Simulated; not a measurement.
# Free-standing triangular Cr monolayer, spacing 2.714 A: how its atoms lie

Free-standing triangular Cr monolayer, spacing 2.714 A; a = 2.714 Å in the plane. The picture shows the structure after relaxing the atoms with LDA.

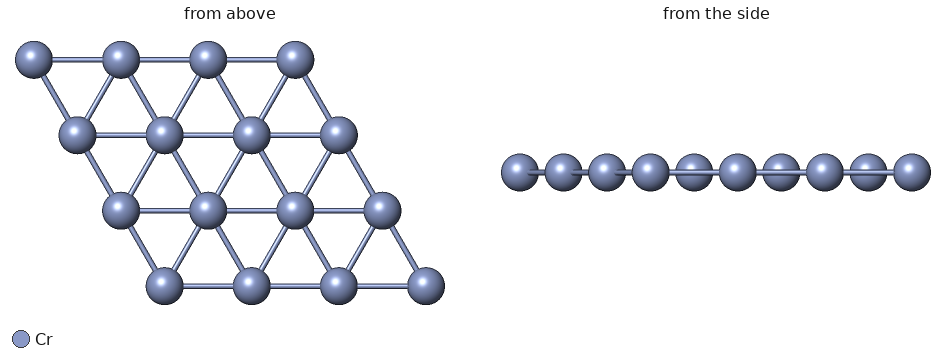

All atoms lie in one plane. Around each Cr lie six Cr, 2.71 Å away.

Measured cost: 1.9 s on 4 threads of Arm Neoverse V2, shared host (relaxation of atoms, LDA, spin-polarised, Cr, 1 atom, k-mesh 14×14×1, cutoff 420 eV).
